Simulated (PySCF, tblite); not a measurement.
# C3H6GaN3: geometry, infrared bands and NMR shifts

Wanted: the infrared bands and NMR shifts of C3H6GaN3 (`[H]/N=[CH]\[GaH-](/[CH]=N\[H])[N+]#C`), by calculation.

Programs: tblite 0.8.0 and PySCF 2.14.0, with density-fitted response routines of our own. Each step states its level of theory. These are calculated values for one molecule in the gas phase, unless marked as measured. Atoms count from 0, in the outputs and in this text.

### Step 1. The molecule as given

13 atoms, charge 0, multiplicity 1; geometry from: force field or distance geometry start.

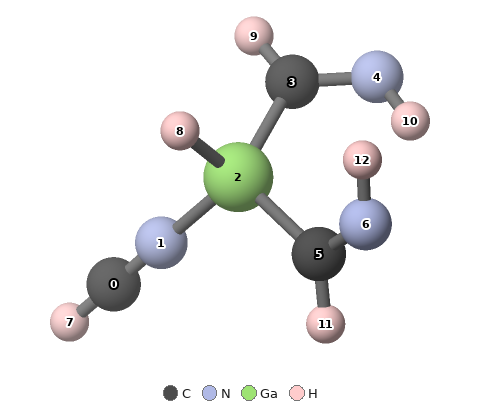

The starting geometry (carbon dark grey, nitrogen light blue, gallium green, hydrogen pink), atoms numbered.

### Step 2. Relaxing the molecule with GFN2-xTB

The job: settings as JSON, then the geometry in Å.

```
{"job": {"kind": "relax", "xc": "GFN2-xTB", "basis": "xTB"}, "charge": 0, "multiplicity": 1}
C      2.269900     0.648800    -2.570000
N      1.316900     0.402700    -1.935400
Ga    -0.191600     0.010300    -0.908100
C     -0.863900     1.566800     0.080100
N     -1.047100     1.414900     1.362300
C      0.130500    -1.588700     0.162500
N     -0.830800    -2.147800     0.740700
H      3.136700     0.871500    -3.158600
H     -1.369100    -0.388800    -1.956700
H     -1.069700     2.497000    -0.413600
H     -0.846700     0.522200     1.780000
H      1.139900    -2.028600     0.291000
H     -1.779300    -1.779800     0.666200
```

Started as:

```
$ OMP_NUM_THREADS=1 python probes_run.py task.json out
```

The driver reads the jobs from task.json and runs them one after another.

The program printed:

```text
step      E/eV     max force
  0    -523.65060    3.110
  1    -523.74785    4.291
  2    -523.86915    2.489
  3    -523.93396    1.926
  4    -523.99239    0.676
  5    -524.03408    0.665
  6    -524.05682    0.617
  7    -524.09253    0.410
  8    -524.10740    0.324
  9    -524.12193    0.311
 10    -524.13160    0.313
 11    -524.14044    0.248
 12    -524.14744    0.209
 13    -524.15242    0.209
 14    -524.15746    0.261
 15    -524.16297    0.232
 16    -524.16654    0.124
 17    -524.16852    0.134
 18    -524.17024    0.132
 19    -524.17248    0.179
 20    -524.17454    0.157
 21    -524.17562    0.078
 22    -524.17605    0.046
 23    -524.17643    0.056
 24    -524.17707    0.071
 25    -524.17789    0.088
 26    -524.17863    0.082
 27    -524.17923    0.076
 28    -524.17989    0.090
 29    -524.18090    0.124
 30    -524.18239    0.161
 31    -524.18420    0.171
 32    -524.18588    0.143
 33    -524.18712    0.100
 34    -524.18798    0.080
 35    -524.18860    0.089
 36    -524.18924    0.105
 37    -524.19016    0.119
 38    -524.19145    0.122
 39    -524.19289    0.105
 40    -524.19419    0.096
 41    -524.19539    0.102
 42    -524.19677    0.136
 43    -524.19873    0.152
 44    -524.20107    0.123
 45    -524.20244    0.096
 46    -524.20321    0.098
 47    -524.20441    0.118
 48    -524.20599    0.150
 49    -524.20813    0.149
 50    -524.20994    0.206
 51    -524.21233    0.172
 52    -524.21467    0.172
 53    -524.21840    0.090
 54    -524.21908    0.161
 55    -524.21988    0.063
 56    -524.22025    0.051
 57    -524.22081    0.059
 58    -524.22115    0.048
 59    -524.22138    0.033
 60    -524.22152    0.039
 61    -524.22168    0.048
 62    -524.22192    0.047
 63    -524.22225    0.067
 64    -524.22261    0.072
 65    -524.22297    0.064
 66    -524.22336    0.061
 67    -524.22379    0.078
 68    -524.22422    0.075
 69    -524.22456    0.064
 70    -524.22480    0.038
 71    -524.22499    0.045
 72    -524.22519    0.049
 73    -524.22543    0.051
 74    -524.22570    0.053
 75    -524.22595    0.036
 76    -524.22623    0.081
 77    -524.22659    0.066
 78    -524.22744    0.103
 79    -524.22909    0.163
 80    -524.23164    0.153
 81    -524.23357    0.195
 82    -524.23371    0.307
 83    -524.23541    0.226
 84    -524.23624    0.327
 85    -524.23790    0.127
 86    -524.23877    0.176
 87    -524.23986    0.130
 88    -524.24154    0.091
 89    -524.24208    0.081
 90    -524.24295    0.066
 91    -524.24371    0.148
 92    -524.24443    0.120
 93    -524.24525    0.143
 94    -524.24701    0.176
 95    -524.25013    0.196
 96    -524.25323    0.130
 97    -524.25338    0.406
 98    -524.25421    0.351
 99    -524.25602    0.110
100    -524.25660    0.080
101    -524.25699    0.090
102    -524.25803    0.080
103    -524.25892    0.074
104    -524.25984    0.086
105    -524.26062    0.125
106    -524.26046    0.274
107    -524.26214    0.117
108    -524.26304    0.109
109    -524.26647    0.149
110    -524.26775    0.080
111    -524.26975    0.087
112    -524.26886    0.321
113    -524.27051    0.206
114    -524.27166    0.200
115    -524.27337    0.082
116    -524.27422    0.102
117    -524.27555    0.111
118    -524.27708    0.076
119    -524.27737    0.156
120    -524.27822    0.203
121    -524.27878    0.079
122    -524.27921    0.118
123    -524.27972    0.069
124    -524.28025    0.102
125    -524.28048    0.072
126    -524.28071    0.042
127    -524.28087    0.047
128    -524.28110    0.030
129    -524.28124    0.029
130    -524.28136    0.033
131    -524.28143    0.023
132    -524.28148    0.021
133    -524.28153    0.019
134    -524.28156    0.018
135    -524.28159    0.011
136    -524.28161    0.014
137    -524.28163    0.016
138    -524.28167    0.025
139    -524.28172    0.036
140    -524.28179    0.047
141    -524.28189    0.053
142    -524.28206    0.060
143    -524.28233    0.057
144    -524.28266    0.054
145    -524.28293    0.075
146    -524.28311    0.077
147    -524.28326    0.083
148    -524.28350    0.079
149    -524.28378    0.070
150    -524.28393    0.072
151    -524.28406    0.043
152    -524.28410    0.013
153    -524.28412    0.012
154    -524.28413    0.012
155    -524.28414    0.009
```

Step by step: (not every step is listed)

```tsv
step	energy from step 0 (eV)	largest force (eV/Å)
0	0.0000	3.1096
1	-0.0972	4.2908
2	-0.2185	2.4887
3	-0.2834	1.9264
4	-0.3418	0.6762
5	-0.3835	0.6651
6	-0.4062	0.6167
7	-0.4419	0.4101
8	-0.4568	0.3236
22	-0.5254	0.0463
36	-0.5386	0.1046
50	-0.5593	0.2057
64	-0.5720	0.0717
78	-0.5768	0.1030
92	-0.5938	0.1197
106	-0.6099	0.2741
120	-0.6276	0.2033
134	-0.6310	0.0181
148	-0.6329	0.0791
150	-0.6333	0.0715
151	-0.6335	0.0425
152	-0.6335	0.0131
153	-0.6335	0.0122
154	-0.6335	0.0122
155	-0.6335	0.0092
```

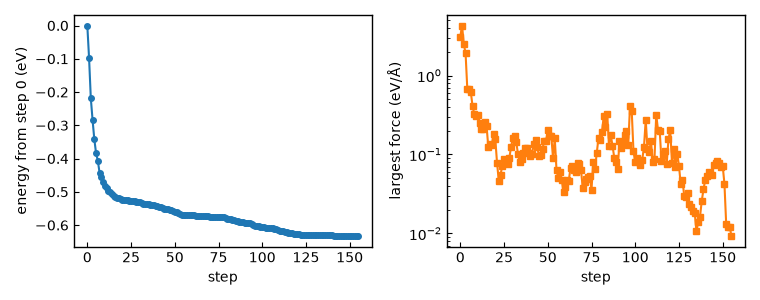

Energy and largest force along the relaxation.

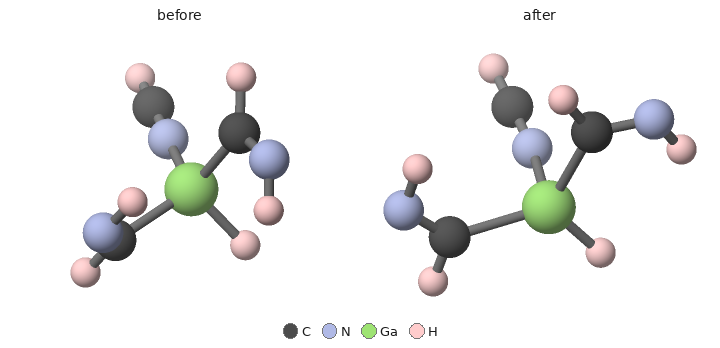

Before and after, at one scale.

Close pairs (by a distance rule), those that changed most:

```tsv
bond	before (Å)	after (Å)	change (Å)
N1–Ga2	1.867	2.048	+0.182
Ga2–C5	1.951	2.064	+0.113
Ga2–C3	1.962	2.070	+0.108
Ga2–H8	1.626	1.576	-0.050
C3–N4	1.304	1.260	-0.044
C3–H9	1.073	1.099	+0.026
C0–N1	1.171	1.149	-0.023
N4–H10	1.006	1.025	+0.019
```

The final coordinates are the input of the step that follows.

### Step 3. Harmonic vibrations with GFN2-xTB

The job: settings as JSON, then the geometry in Å.

```
{"job": {"kind": "ir", "xc": "GFN2-xTB", "basis": "xTB"}, "charge": 0, "multiplicity": 1}
C      1.893237     0.386175    -2.163931
N      0.814897     0.182999    -1.824652
Ga    -0.850970    -0.061127    -0.658007
C     -0.834109     1.880542     0.059256
N     -0.281290     2.319624     1.103368
C     -0.121238    -1.683553     0.388240
N     -0.263125    -2.873474    -0.003917
H      2.889820     0.579189    -2.465272
H     -1.746166    -0.436437    -1.899842
H     -1.353574     2.655052    -0.521373
H      0.203486     1.620381     1.674444
H      0.422139    -1.594022     1.338561
H     -0.777495    -2.974863    -0.886547
```

The program printed:

```text
mode    cm-1     km/mol
  1     -15.0      1.41
  2      29.8      3.23
  3      44.5      4.34
  4      54.2      5.94
  5      73.9      8.87
  6     130.9     22.04
  7     155.2     19.56
  8     160.1      6.24
  9     199.2      1.43
 10     276.3      6.53
 11     379.1     24.14
 12     454.7     17.72
 13     481.0     37.50
 14     497.7     15.73
 15     537.0     94.26
 16     557.6    159.47
 17     664.0     79.24
 18     688.4     50.91
 19    1090.9     27.67
 20    1097.4     43.97
 21    1129.5    161.25
 22    1136.0     50.93
 23    1317.5    358.71
 24    1330.7    169.88
 25    1567.5    462.64
 26    1653.9    437.57
 27    1668.9    101.77
 28    2139.5    344.65
 29    2840.4     51.08
 30    2843.9    121.89
 31    3184.4     26.70
 32    3210.6     34.07
 33    3267.7    252.05
```

Which atoms move in the most intense modes:

```tsv
cm⁻¹	km/mol	atoms
558	159.5	H8 69 %, C5 14 %
1130	161.2	H10 36 %, H9 27 %, H12 14 %, H11 14 %
1318	358.7	H9 41 %, H10 29 %, C3 11 %
1331	169.9	H11 39 %, H12 31 %, C5 11 %
1568	462.6	H8 90 %
1654	437.6	C3 29 %, C5 25 %, N4 23 %, N6 20 %
2140	344.6	N1 46 %, C0 43 %, H7 10 %
3268	252.1	H7 86 %, C0 13 %
```

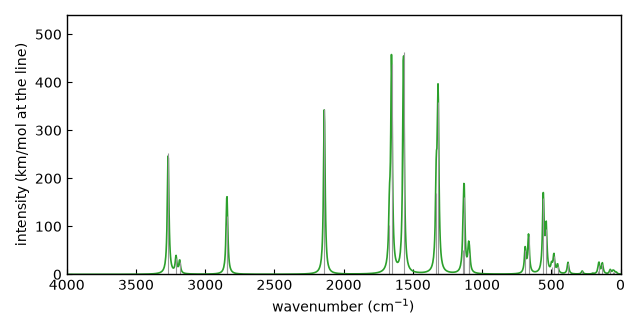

The infrared spectrum from these modes, unscaled. Lines are broadened to a width of 14 cm⁻¹ (Lorentzian).

### Step 4. Shielding tensors: PBE0/pcSseg-1

Settings changed since step 3:

```diff
@@ -1,2 +1,2 @@
-{"job": {"kind": "ir", "xc": "GFN2-xTB", "basis": "xTB"}, "charge": 0, "multiplicity": 1}
+{"job": {"kind": "nmr", "xc": "PBE0", "basis": "pcSseg-1"}, "charge": 0, "multiplicity": 1}
 C      1.893237     0.386175    -2.163931
```

Method: GIAO PBE0/pcSseg-1 NMR shielding, non-relativistic, gas phase.

The program printed:

```text
coarse grid: 53152 points
cycle   1  E = -2205.9858030509  dE =  1.063e-01  |g| = 1.038e+00  |ddm| = 3.460e+00
cycle   2  E = -2205.7924230427  dE =  1.934e-01  |g| = 1.436e+00  |ddm| = 1.509e+00
cycle   3  E = -2206.0919807324  dE = -2.996e-01  |g| = 3.050e-01  |ddm| = 1.037e+00
cycle   4  E = -2206.1095416657  dE = -1.756e-02  |g| = 1.090e-01  |ddm| = 1.965e-01
cycle   5  E = -2206.1113267228  dE = -1.785e-03  |g| = 4.094e-02  |ddm| = 7.992e-02
cycle   6  E = -2206.1116966075  dE = -3.699e-04  |g| = 7.606e-03  |ddm| = 2.670e-02
cycle   7  E = -2206.1117085114  dE = -1.190e-05  |g| = 9.305e-04  |ddm| = 6.951e-03
cycle   8  E = -2206.1117087332  dE = -2.218e-07  |g| = 4.110e-04  |ddm| = 1.240e-03
final grid: 112128 points
cycle   9  E = -2206.1117155301  dE =  2.858e-08  |g| = 6.767e-04  |ddm| = 1.477e-03
cycle  10  E = -2206.1117152679  dE =  2.622e-07  |g| = 1.283e-03  |ddm| = 1.235e-03
cycle  11  E = -2206.1117156316  dE = -3.637e-07  |g| = 1.428e-04  |ddm| = 7.751e-04
cycle  12  E = -2206.1117156357  dE = -4.114e-09  |g| = 3.531e-05  |ddm| = 1.043e-04
cycle  13  E = -2206.1117156360  dE = -2.728e-10  |g| = 8.190e-06  |ddm| = 2.385e-05
converged SCF energy = -2206.1117156360

GIAO shielding tensors (ppm)
atom      isotropic    diamagn.    paramagn.     s11        s22        s33       span
  0 C       62.954     263.132    -200.178    -30.033    -24.456    243.352    273.386
  1 N        3.689     335.711    -332.022   -170.986   -166.494    348.547    519.534
  2 Ga    1631.950    2637.679   -1005.729   1432.791   1645.005   1818.054    385.264
  3 C      -19.844     256.871    -276.715   -158.267    -23.840    122.575    280.842
  4 N     -191.015     325.865    -516.880   -653.624   -128.733    209.312    862.936
  5 C      -13.325     256.781    -270.105   -153.230    -23.001    136.257    289.488
  6 N     -191.247     322.267    -513.514   -662.344   -135.475    224.078    886.422
  7 H       27.829      29.792      -1.964     23.297     23.429     36.759     13.462
  8 H       27.525      28.307      -0.782     21.908     23.640     37.027     15.119
  9 H       21.732      28.426      -6.694     16.082     21.671     27.443     11.361
 10 H       18.189      36.985     -18.797      3.458     24.850     26.258     22.799
 11 H       21.687      31.453      -9.766     16.474     21.322     27.263     10.789
 12 H       18.313      32.817     -14.504      3.269     24.355     27.316     24.047
```

Wall time 49 s (1 thread of Arm Neoverse N1, shared host); peak memory 0.84 GiB.

Shifts follow as δ = σ(reference) − σ, with reference shieldings (ppm) from runs at the same level and on the same kind of geometry: ¹H TMS 31.72, ¹³C TMS 186.9, ¹⁵N NH3 267.7. The references are single molecules in the gas phase, so shifts against H2O, NH3, PH3, H3PO4 or CFCl3 are not on the usual liquid scales and can be off by tens of ppm. Atoms listed in one row are averaged.

```tsv
atoms	environment	σ (ppm)	δ (ppm)
C3, C5	carbon bonded to Ga, N, H	-16.6	203.5
C0	carbon bonded to N, H	63.0	124.0
H10, H12	hydrogen on a nitrogen bonded to C	18.25	13.47
H9, H11	hydrogen on a carbon bonded to Ga, N	21.71	10.01
H8	hydrogen on a Ga bonded to 2 C, N	27.52	4.19
H7	hydrogen on a carbon bonded to N	27.83	3.89
N4, N6	nitrogen bonded to C, H	-191.1	458.9
N1	nitrogen bonded to C, Ga	3.7	264.0
Ga2	Ga bonded to 2 C, N, H	1632	–
```

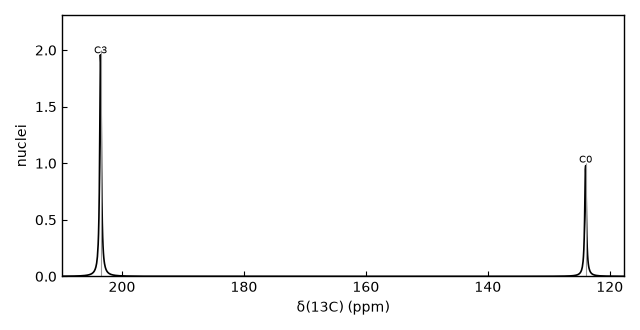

¹³C lines at the computed shifts, without couplings. Lines are broadened to a width of 0.32 ppm (Lorentzian).

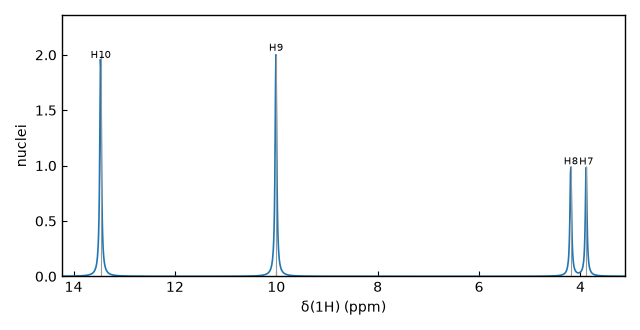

¹H lines at the computed shifts, without couplings. Lines are broadened to a width of 0.04 ppm (Lorentzian).

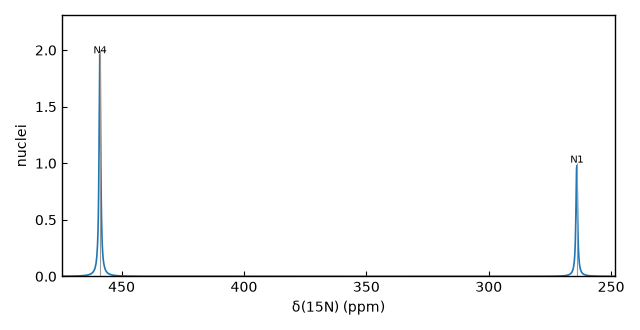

¹⁵N lines at the computed shifts, without couplings. Lines are broadened to a width of 0.78 ppm (Lorentzian).

Charges from the same density, by scheme (e):

```tsv
atoms	Mulliken	IAO	Hirshfeld	ESP fit
C0	0.23	0.08	0.16	0.06
N1	-0.36	-0.09	-0.06	-0.13
Ga2	0.82	0.42	0.31	0.22
C3, C5	-0.31	-0.21	-0.09	0.23
N4, N6	-0.33	-0.40	-0.24	-0.70
```

ESP fit charges:

C0 0.06; N1 -0.13; Ga2 0.22; C3 0.20; N4 -0.69; C5 0.26; N6 -0.71; H7 0.29; H8 -0.21; H9 0.04; H10 0.32; H11 0.00; H12 0.35

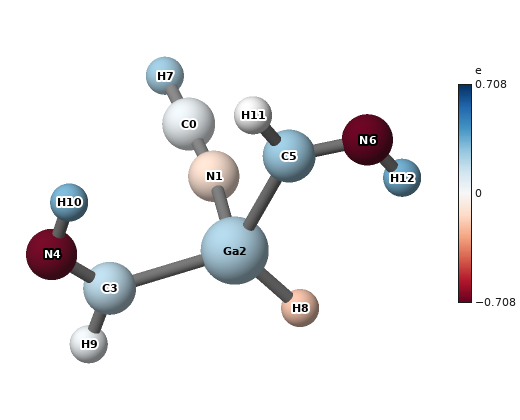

ESP fit charges, as colours on the atoms.

Mayer bond orders: C0–N1 2.80, N1–Ga2 0.22, Ga2–C3 0.71, C3–N4 1.96, Ga2–C5 0.72, C5–N6 1.97.

### Step 5. Results

| quantity | value |
| --- | --- |
| strongest single infrared mode (GFN2-xTB) | 1568 cm⁻¹, 463 km/mol |
| zero-point energy (GFN2-xTB) | 49.8 kcal/mol |
| ¹³C shifts against TMS (PBE0/pcSseg-1, means over atoms taken as alike) | 203.5, 124.0 ppm |
| ¹H shifts against TMS (PBE0/pcSseg-1, means over atoms taken as alike) | 13.47, 10.01, 4.19, 3.89 ppm |
| ¹⁵N shifts against NH3 (PBE0/pcSseg-1, means over atoms taken as alike) | 458.9, 264.0 ppm |
| shieldings of Ga (PBE0/pcSseg-1) | Ga2 1632.0 ppm |

What this shows: Relaxing lowered the energy by 0.634 eV in 155 steps; the close pair that moved most is N1–Ga2, from 1.867 to 2.048 Å. The lowest mode is slightly imaginary (15i cm⁻¹), a soft motion within the noise of the Hessian, so the minimum is not strictly shown. The strongest single mode, at 1568 cm⁻¹, moves mainly H8. Unscaled tight-binding wavenumbers are off by several per cent, some by more. Its intensities can rank the bands wrongly. At PBE0/pcSseg-1: The widest tensor belongs to N4, N6: span 875 ppm, with a paramagnetic part of -515 ppm. Spin-orbit coupling is left out, which matters for shieldings and couplings at and beside the heavy atoms.
